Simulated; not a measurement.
# Quasiparticle gap of GaAs (honeycomb monolayer)

Aim: the quasiparticle gap of GaAs (honeycomb monolayer), starting from PBE.

Calculated with an electronic-structure code; PBE, then G0W0 on it, plane waves, PAW.

## Step 1: The starting structure

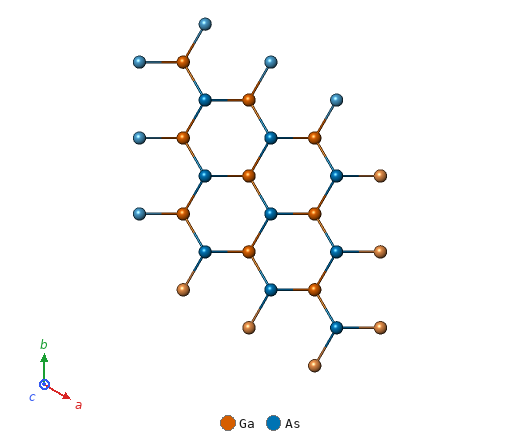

The cell as given, from above (gallium orange, arsenic blue). 3×3×1 cells are drawn. Some periodic images of atoms are drawn too.

The cell holds 2 atoms: 1 Ga and 1 As. Cell: a = 4.043 Å, b = 4.043 Å, c = 24.400 Å, α = 90.0°, β = 90.0°, γ = 120.0°. Vacuum lies along c.

The structure was relaxed with PBE. The runs that relaxed it are not among those shown. The Coulomb interaction is cut off across the vacuum.

## Step 2: The PBE band structure

The cheap functional maps the bands first; the places of the edges decide which points the dearer methods must see.

This step: DFT, PBE, plane waves, PAW; PAW set soft_1.

Input file input.yaml:

```yaml
crystal:
  lattice:
    - [4.0434596899, 0.0, 0.0]
    - [-2.021729845, 3.5017388106, 0.0]
    - [0.0, 0.0, 24.4]
  atoms:
    - { symbol: Ga, position: [0.3333333333, 0.6666666667, 0.4880720305] }
    - { symbol: As, position: [0.6666666667, 0.3333333333, 0.5119279695] }
  periodic: [true, true, false]
kpoints:
  mp_grid: { grid: [6, 6, 1] }
  band_path:
    path:
      - [0, 0, 0]
      - [0.5, 0, 0]
      - [0.3333333333333, 0.3333333333333, 0]
      - [0, 0, 0]
    npoints: 10
hamiltonian:
  xc: pbe
  pseudopotentials: { kind: paw, paw: { folder: soft_1 } }
scf:
  occupations: { method: fermi_dirac, width: 0.02 }
  n_extra_bands: 4
output:
  eigenvalues: true
  write_density: true
  write_potential: true
  elf: true
  volumetric_format: npy
```

On the command line:

```sh
> dft run input.yaml --threads 4 --pin off --max-ram 17510MiB --backend cpu --events-out ev --progress --plain --runs-dir out
```

Numbers of over 12 decimals in the logs are rounded to 6 here.

Output:

```text
scf.n_extra_bands = 4 over 14 filled bands (N_el = 28.0): the run solves 18 bands
Engine: dft, aarch64-unknown-linux-gnu
Pseudopotentials: kind: paw
Pseudopotential: Ga, paw, valence charge 13, recommended cutoff 420 eV (normal), soft_1/Ga.paw
Pseudopotential: As, paw, valence charge 15, recommended cutoff 420 eV (normal), soft_1/As.paw
Functional definition: PBE
  parameter kappa = 0.804
  parameter beta = 0.066725
  exchange = pbe_x(kappa = kappa, mu = beta*pi^2/3)
  correlation = pbe_c(beta = beta)
Crystal: 2 atoms, lattice volume = 345.483 Å³
Basis set: ecut = 420 eV, 6789 PW (Γ)
Bands: 18, of which v1, the nominal top of the filled ones, is band 14 counted from 1 (13 counted from 0)
Symmetry: 6 space group operations
Space group: P3m1 (ITA 156), of the structure as read, at distance tolerance 7.0e-5 Å
k-points: 7 of 36 (time reversal used)
Non-local potential: Ga, projectors of the file, l = 0: 2, l = 1: 2, l = 2: 3, l = 3: 1
Non-local potential: As, projectors of the file, l = 0: 2, l = 1: 2, l = 2: 3, l = 3: 1
PAW form: soft (Blöchl's): semilocal exchange-correlation on the pseudo side does not see the compensation charge
PAW one-centre angular grid: Ga, 590 points (default); XC on 64 Gauss nodes
PAW one-centre angular grid: As, 590 points (default); XC on 64 Gauss nodes
Initial density: superposition of atomic densities (neutral atoms: chi_scale 0, normalization atom)
Initial wavefunctions: pseudopotential atomic-orbital guess
Functional: x = pbe(κ = 0.804, μ = 0.219515), c = pbe(β = 0.066725)
SCF iter   1: F=—  HF=-8639.341110 eV  |F-HF|=—  |Δ(HF+E_count)|=         —  Δρ=1.44e-2  dr2=1.22e0  ethr=3.10e-3  ⟨swp⟩=9.4  Hψ=839  notcnv=0
preconditioner: auto → Resta (q_TF=auto, 1.795 Å⁻¹)  ε∞=1.4  [insulator: Δε(μ)=1.228 eV  Ē_g=14.256 eV  σ=0.020 eV  W_gap=1.00  n_scr=18 (ndim 8)  ℏωp=8.5 eV  f_vac=0.789  D(μ)=0.00/eV (n_scr^D=0)  ε∞_Penn≈1.4  vacuum switching on, ρ_ref=1.5e-2 e/Å³]
SCF iter   2: F=—  HF=-8639.139821 eV  |F-HF|=—  |Δ(HF+E_count)|=   2.01e-1  Δρ=7.63e-3  dr2=5.01e-1  ethr=3.10e-3  ⟨swp⟩=4.6  Hψ=320  notcnv=0
SCF iter   3: F=—  HF=-8639.068646 eV  |F-HF|=—  |Δ(HF+E_count)|=   7.12e-2  Δρ=4.48e-3  dr2=1.23e-1  ethr=1.79e-3  ⟨swp⟩=4.1  Hψ=392  notcnv=0
SCF iter   4: F=—  HF=-8639.053764 eV  |F-HF|=—  |Δ(HF+E_count)|=   1.49e-2  Δρ=1.99e-3  dr2=1.85e-2  ethr=4.40e-4  ⟨swp⟩=3.4  Hψ=258  notcnv=0
SCF iter   5: F=—  HF=-8639.050138 eV  |F-HF|=—  |Δ(HF+E_count)|=   3.63e-3  Δρ=5.93e-4  dr2=9.76e-4  ethr=6.60e-5  ⟨swp⟩=3.4  Hψ=241  notcnv=0
SCF iter   6: F=—  HF=-8639.050259 eV  |F-HF|=—  |Δ(HF+E_count)|=   1.21e-4  Δρ=1.18e-4  dr2=2.69e-5  ethr=3.49e-6  ⟨swp⟩=3.1  Hψ=282  notcnv=0
SCF iter   7: F=—  HF=-8639.050279 eV  |F-HF|=—  |Δ(HF+E_count)|=   1.91e-5  Δρ=4.70e-5  dr2=4.23e-6  ethr=9.62e-8  ⟨swp⟩=2.0  Hψ=223  notcnv=0
SCF iter   8: F=—  HF=-8639.050282 eV  |F-HF|=—  |Δ(HF+E_count)|=   3.37e-6  Δρ=7.91e-6  dr2=1.62e-7  ethr=1.51e-8  ⟨swp⟩=2.7  Hψ=198  notcnv=0
SCF iter   9: F=-8639.050282 eV  HF=-8639.050282 eV  |F-HF|=1.86e-8  |Δ(HF+E_count)|=   4.51e-8  Δρ=1.98e-6  dr2=1.14e-8  ethr=3.57e-10  ⟨swp⟩=8.6  Hψ=636  notcnv=0
SCF 1 converged in 9 iterations: F = -8639.050282 eV  dr2 = 1.14e-8
  greatest PAW one-centre occupation: 0.999 electrons in one spin orbital (limit 2), on the As atom at site 1 (counted from 0), in its partial waves of l = 2
NSCF: frozen V_eff on 31 k-points
WARN: The output density's exchange-correlation potential varies sharply where the density is thin. Do not read a vacuum level from v_tot or v_xc, or from such a field of the output density. On a cell that repeats whose density bears no net charge and no dipole along the vacuum's axis use v_es (v_loc + v_h of the components); under efield.dipole_correction with no amplitude use v_es + v_field, which holds any externa [...]
SCF converged after 9 iterations
Free energy (F): -8639.050282 eV
Harris-Foulkes:  -8639.050282 eV  (|F-HF|=1.86e-8)
Internal energy: -8639.050282 eV  (E = F + TS)
E sigma→0 (E₀):  -8639.050282 eV
Fermi energy:    -4.609995 eV
--- Per-component energies (eV) ---
  E_band       = -668.097660
  E_kinetic    = 207.257155
  E_local      = -30884.700082  (includes V_loc(G=0)·N_el)
  E_nonlocal   = -487.876321
  E_hartree    = 15569.974723
  E_xc         = -132.546274
  E_vxc        = -127.920792  (∫ρ·V_xc dr)
  E_paw        = -4002.442606  (= ΣΔE_a)
  E_vpaw       = -514.800933  (= ΣTr[D̂ρ^β])
  E_aug_tail   = -0.000215  (compensation charges beyond the density's cutoff)
  E_ewald      = 11091.283338
  E_smearing   = -0.000000  (= −TS)
  E_closure    = -0.000000  (closes the sum)
  Σ components = -8639.050282   (vs F -8639.050282, Δ=0.00e0)
--- Band table (eV; the first three rows and the last of 7) ---
  k-point 0: bands = [... 10 lower, -16.2669, -7.6551, -5.2973, -5.2973, -4.0555, -1.7758 (-1.7758°), -0.2220, -0.1556]
  k-point 1: bands = [... 10 lower, -16.0136, -8.1129, -6.6628, -5.7498, -2.6767, -1.5716 (-1.5716°), -0.2182, 0.1213]
  k-point 2: bands = [... 10 lower, -15.3527, -10.0414, -6.4218, -6.2425, -2.9235, -1.9825, 0.2693, 1.1022]
  k-point 6: bands = [... 10 lower, -14.6042, -11.0866, -8.2996, -5.1784, -3.3600, 0.2690, 1.3041, 1.9688]
  ° read free of the cell's end (the report's vacuum.weakly_bound_levels)
```

Elapsed: 3.4 s, on 4 threads of Arm Neoverse V1, shared host; peak memory 0.55 GiB.

Numbers from this step:

| Item | Value |
| --- | --- |
| filled bands | 14 |
| gap | 1.123 eV |
| valence top at | K |
| conduction bottom at | Γ |
| least direct gap | 1.242 eV |
| cell height | 24.4 Å |
| thickness between outer atoms | 0.5821 Å |
| ionisation potential (top face) | 5.556 eV |
| electron affinity (top face) | 4.433 eV |

The gap is indirect, with the least direct gap 0.12 eV higher.

Electronic bands along the path, in eV, zero at the top of the highest nominally filled band:

| point | band 11 | band 12 | band 13 | band 14 | band 15 | band 16 | band 17 | band 18 |
| --- | --- | --- | --- | --- | --- | --- | --- | --- |
| Γ | -11.09 | -2.48 | -0.12 | -0.12 | 1.12 | 3.40 | 4.96 | 5.02 |
| M | -9.69 | -5.88 | -1.51 | -0.50 | 1.76 | 2.70 | 6.35 | 7.13 |
| K | -9.43 | -5.91 | -3.12 | 0.00 | 1.82 | 5.45 | 6.48 | 7.15 |
| Γ | -11.09 | -2.48 | -0.12 | -0.12 | 1.12 | 3.40 | 4.96 | 5.02 |

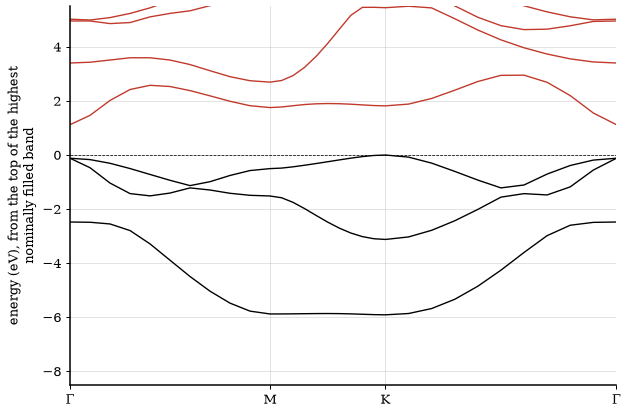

Electronic bands along the path; lines of filled and empty bands in two colours.

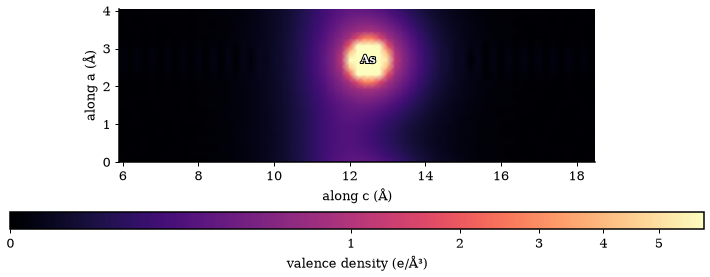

Valence density in the ca plane at fractional y = 0.333, with atoms of As within 0.2 Å of it. It is the smooth field of the valence electrons, not physical close to the nuclei. The colour scale is stretched toward low values. The far vacuum is left out of the map.

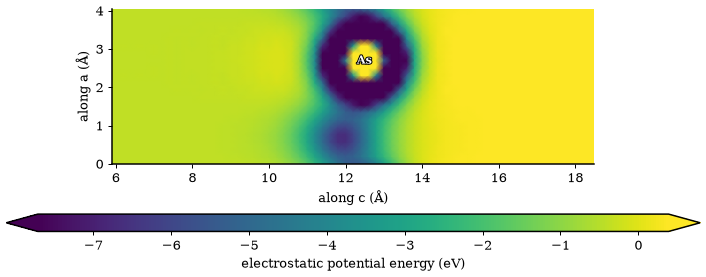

Electrostatic potential energy in the ca plane at fractional y = 0.333, with atoms of As within 0.2 Å of it. With pseudopotentials it is smooth inside the atoms' cores, unlike the true potential. The far vacuum is left out of the map.

## Step 3: G0W0 on the 6×6×1 mesh

Now the one-shot GW correction: screening in the RPA, then the self-energy of the levels asked for. This step takes PAW set soft_1 files.

This step: G0W0 on PBE, plane waves, PAW; PAW set soft_1.

input.yaml, the sections that differ from step 2:

```yaml
kpoints:
  mp_grid: { grid: [6, 6, 1] }
scf:
  occupations: { method: fixed }
  convergence: { dr2_threshold: 1.0e-10 }
gw:
  n_empty_bands: 669
  ecut_chi: 90.0
  qp_bands: [v2, c2]
  qp_kpoints: band_edges
  screening: { model: contour_deformation }
# crystal, hamiltonian: as in step 2
# output: removed
```

Output:

```text
[...]
Crystal: 2 atoms, lattice volume = 345.483 Å³
Basis set: ecut = 420 eV, 6789 PW (Γ)
Bands: 18, of which v1, the nominal top of the filled ones, is band 14 counted from 1 (13 counted from 0)
Symmetry: 6 space group operations
[...]
k-points: 7 of 36 (time reversal used)
[...]
SCF iter   1: F=—  HF=-8639.341143 eV  |F-HF|=—  |Δ(HF+E_count)|=         —  Δρ=1.44e-2  dr2=1.22e0  ethr=3.10e-3  ⟨swp⟩=5.7  Hψ=611  notcnv=0  defer=12
[...]
SCF iter  12: F=-8639.050282 eV  HF=-8639.050282 eV  |F-HF|=3.27e-11  |Δ(HF+E_count)|=  2.36e-11  Δρ=1.20e-8  dr2=1.41e-12  ethr=1.00e-12  ⟨swp⟩=10.6  Hψ=595  notcnv=0
SCF 1 converged in 12 iterations: F = -8639.050282 eV  dr2 = 1.41e-12
[...]
NSCF: frozen V_eff on 7 k-points
G₀W₀ screening: q 1/7
[... further progress lines ...]
SCF converged after 12 iterations
Free energy (F): -8639.050282 eV
[...]
Internal energy: -8639.050282 eV  (E = F + TS)
E sigma→0 (E₀):  -8639.050282 eV
Fermi energy:    -5.178375 eV
[...]
--- Band table (eV; the first three rows and the last of 7) ---
  k-point 0: bands = [... 10 lower, -16.2669, -7.6550, -5.2972, -5.2972, -4.0554, -1.7757 (-1.7758°), -0.2220, -0.1556]
  k-point 1: bands = [... 10 lower, -16.0136, -8.1128, -6.6628, -5.7497, -2.6767, -1.5716 (-1.5716°), -0.2181, 0.1213]
  k-point 2: bands = [... 10 lower, -15.3526, -10.0414, -6.4218, -6.2425, -2.9234, -1.9824, 0.2694, 1.1022]
  k-point 6: bands = [... 10 lower, -14.6041, -11.0865, -8.2995, -5.1784, -3.3599, 0.2691, 1.3042, 1.9689]
  ° read free of the cell's end (the report's vacuum.weakly_bound_levels)
--- G₀W₀: contour deformation, 7 samples at zero and on the imaginary axis and 3 off it, 36 q-points, 669 empty bands' worth ---
  eigenvalues of the whole cell's RPA ε∞ on this k-mesh (on a slab, of 1 + 4πα/V) = 1.1209, 4.7748, 4.7748; static W/v taken at q = 0 is 0.453060
  bands read: the sum over 683 bands ends inside a degenerate multiplet in 1 slot, whose members it reads at an even weight; the widest, k=0: bands 683 to 684 (counted from 1) at 1/2 each
  gw.qp_kpoints: band_edges: 6 of 7 stored k-points solved, in 1 pass; an edge of the gap read off the rows below is read off those points alone
    valence top: of the k-points left out ik 4 came nearest to being solved in a further pass, in band 14 (counted from 1, as in the quasiparticle table): it holds the edge there only if its correction is more favourable than any solved in that band by at least 1.212 eV; those differ by 0.020 eV
    conduction bottom: of the k-points left out ik 4 came nearest to being solved in a further pass, in band 15 (counted from 1, as in the quasiparticle table): it holds the edge there only if its correction is more favourable than any solved in that band by at least 1.593 eV; those differ by 0.231 eV
    ik  band        ε_KS         Σx   Σc(E_QP)       V_xc       Z   E_QP_lin       E_QP  E_QP is
     0    13     -5.2972   -16.6682     1.2032   -14.8962  0.6818    -5.8948    -5.8661  root
     0    14     -5.2972   -16.6682     1.2032   -14.8962  0.6818    -5.8948    -5.8661  root
     0    15     -4.0554   -10.4245    -3.2229   -14.0950  0.6960    -3.5926    -3.6079  root
     0    16     -1.7757    -3.4024    -2.6967    -6.2098  0.7202    -1.6642    -1.6651  root
     1    13     -6.6628   -14.0435     1.8574   -11.6040  0.6309    -7.2796    -7.2448  root
     1    14     -5.7497   -16.3185     1.3471   -14.3929  0.6755    -6.3584    -6.3283  root
     1    15     -2.6767    -9.4208    -3.4567   -13.2427  0.6781    -2.3003    -2.3114  root
     1    16     -1.5716    -4.6347    -3.1041    -7.9062  0.6979    -1.4021    -1.4042  root
     2    13     -6.4218   -16.0326     1.6401   -13.8047  0.6639    -7.0445    -7.0095  root
     2    14     -6.2425   -13.4530     1.6761   -11.1994  0.6385    -6.8570    -6.8199  root
     2    15     -2.9234    -8.4961    -3.4405   -12.2517  0.6796    -2.6007    -2.6084  root
     2    16     -1.9824    -6.2483    -3.6156   -10.0703  0.6711    -1.7727    -1.7761  root
     3    13     -6.6929   -15.9464     1.7637   -13.5945  0.6581    -7.3171    -7.2811  root
     3    14     -5.6807   -13.7719     1.3404   -11.8731  0.6539    -6.2684    -6.2391  root
     3    15     -3.4230    -7.8984    -3.1428   -11.2852  0.6822    -3.1749    -3.1791  root
     3    16     -2.4827    -6.6541    -3.5603   -10.4458  0.6929    -2.2474    -2.2514  root
     5    13     -7.5535   -15.3538     2.0800   -12.7088  0.6303    -8.1529    -8.1185  root
     5    14     -5.6212   -13.6577     1.3347   -11.7506  0.6551    -6.2244    -6.1935  root
     5    15     -3.0439    -7.2984    -3.2978   -10.8235  0.6732    -2.8128    -2.8166  root
     5    16     -1.0022    -7.7694    -4.0164   -12.0757  0.6624    -0.7047    -0.7123  root
     6    13     -8.2995   -15.1015     2.5070   -12.0496  0.6143    -8.8852    -8.8444  root
     6    14     -5.1784   -14.1140     1.1870   -12.3656  0.6613    -5.7683    -5.7398  root
     6    15     -3.3599    -6.7682    -3.2794   -10.2643  0.6792    -3.1398    -3.1432  root
     6    16      0.2691    -3.8286    -3.4634    -7.3596  0.6948     0.3370     0.3366  root
```

Run time: 9.1 min. Hardware: 4 threads; peak memory 8 GiB.

Numbers from this step:

```yaml
bands_summed: 683
plane_waves_in_the_screening_matrix: 679
q_points_in_the_mesh: 36
g0w0_gap_on_the_mesh: 2.132 eV
k_of_the_valence_top: 0.3333, 0.3333, 0
k_of_the_conduction_bottom: 0, 0, 0
starting_gap_on_the_mesh: 1.123 eV
z_at_the_valence_top: 0.6613
z_at_the_conduction_bottom: 0.6960
least_direct_g0w0_gap_on_the_computed_points: 2.258 eV
```

The gap on the mesh goes from 1.12 eV to 2.13 eV, a correction of +1.01 eV. Between the two edge states, bare exchange in place of the xc potential would open the gap by 5.42 eV, and correlation takes back 4.41 eV.

[end of part 1 of 2]

[Paths, hosts, dates, memory and timing lines, banners, echoed tables and standing remarks are left out of the program output.]

[Logs are printed without paths, hosts, clocks, repeated set-up lines and the standing remarks that a program may print on its own settings, such as how far it seeks lower states.]

[Runs of the session that timed out or met a known fault of the program may be left out.]

[Cells called generated may have been cut or substituted from an entry of the Crystallography Open Database or the Materials Project.]

[Hosts, paths, dates, database ids (printed as entryN), source tags and the programs' standing remarks are cut or masked in the printed files.]
